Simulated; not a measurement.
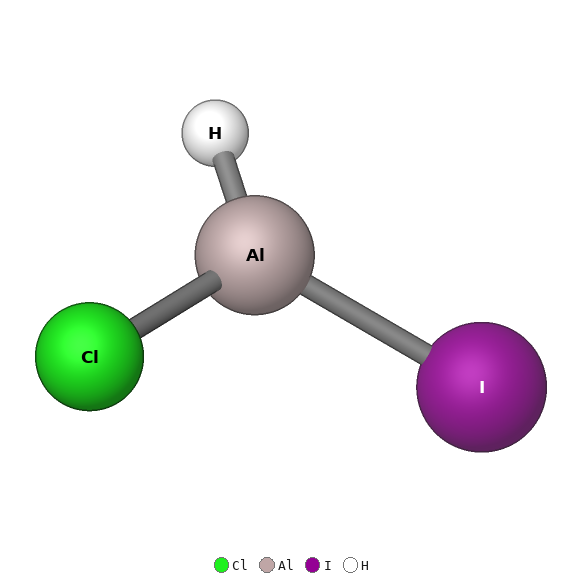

Geometry: atoms displaced at random (about 0.09 Å) from a stationary point of PBE0-D4. Program: an electronic-structure code.

Tabulate dipole (D) at these levels: PBE-D4/def2-TZVPP; PBE0-D4/def2-TZVPP; RHF-CCSD(T) (frozen core)/def2-TZVPP; r2SCAN-D4/def2-TZVPP; ωB97M-V/def2-TZVPP.

```json
{"level": "PBE-D4/def2-TZVPP", "dipole (D)": "1.24"}
{"level": "PBE0-D4/def2-TZVPP", "dipole (D)": "1.33"}
{"level": "RHF-CCSD(T) (frozen core)/def2-TZVPP", "dipole (D)": "1.32"}
{"level": "r2SCAN-D4/def2-TZVPP", "dipole (D)": "1.29"}
{"level": "ωB97M-V/def2-TZVPP", "dipole (D)": "1.33"}
```

Run times: 5 timed runs behind this (inputs of 4 atoms) needed 3.2 s to 4.2 min of wall time each (median 7 s), on 2 threads (processor not recorded). The program was a development build.
